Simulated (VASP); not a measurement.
# Electron bands of 2H-WS₂ monolayer, by element

2H-WS₂ monolayer; a = 3.165 Å in the plane. Computed with r²SCAN in VASP (a plane-wave cutoff of 350 eV and 12 × 12 × 1 k-points). The size of the dots shows how much of each state lies on each element, as shares of the weight projected on atoms.

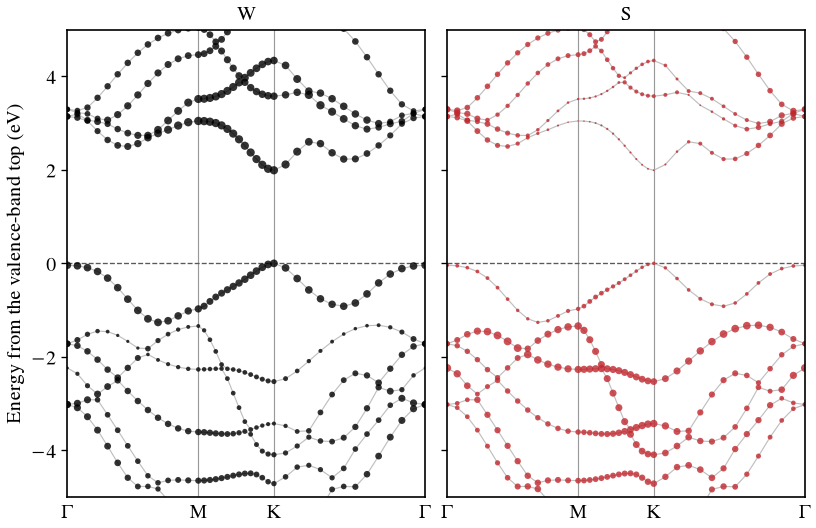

At the valence-band top, at K, 83 % of the weight lies on W and 17 % on S. At the conduction-band bottom, at K, 95 % of the weight lies on W and 5 % on S. Both band edges lie at K on this path. The gap is 1.99 eV and direct on this path, to within 0.01 eV. Spin–orbit coupling is left out.

The run (VASP, SCF and bands, r2SCAN+rVV10, WS2, 3 atoms, k-mesh 12×12×1, cutoff 350 eV) took 64 s on 4 MPI ranks of Intel Xeon Platinum 8488C (Sapphire Rapids), shared host.
